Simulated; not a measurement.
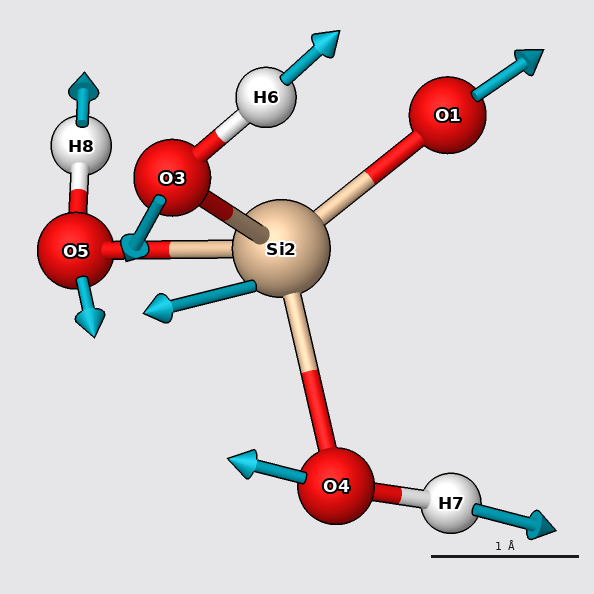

Arrows show the forces on the atoms, 0.2 Å of arrow for 1 eV/Å; forces under a tenth of the largest aren't drawn. Charge −1, singlet. Level of theory: RHF-CCSD(T) (frozen core)/def2-TZVPPD.

> On which atom is the force largest, and how large is it?

On Si2: 4.78 eV/Å.

> Along which bond is the force strongest?

O1–Si2, now 1.503 Å: the forces push its atoms apart, so a first step downhill lengthens it.

List the force components in the frame of the picture (x right, y up, z towards the viewer), in eV/Å.

| atom | Fx | Fy | Fz |
| --- | --- | --- | --- |
| O1 | 2.39 | 1.63 | −1.15 |
| Si2 | −3.78 | −0.95 | 2.77 |
| O3 | −1.18 | −2.14 | −2.47 |
| O4 | −2.66 | 0.68 | 1.09 |
| O5 | 0.43 | −2.02 | 1.37 |
| H6 | 1.91 | 1.74 | 1.28 |
| H7 | 2.80 | −0.73 | −1.48 |
| H8 | 0.08 | 1.79 | −1.42 |

The CCSD(T)/def2-TZVPPD run behind this (8 atoms in its input) needed 15 min (wall time) on 4 threads (processor not recorded). The program was a development build.
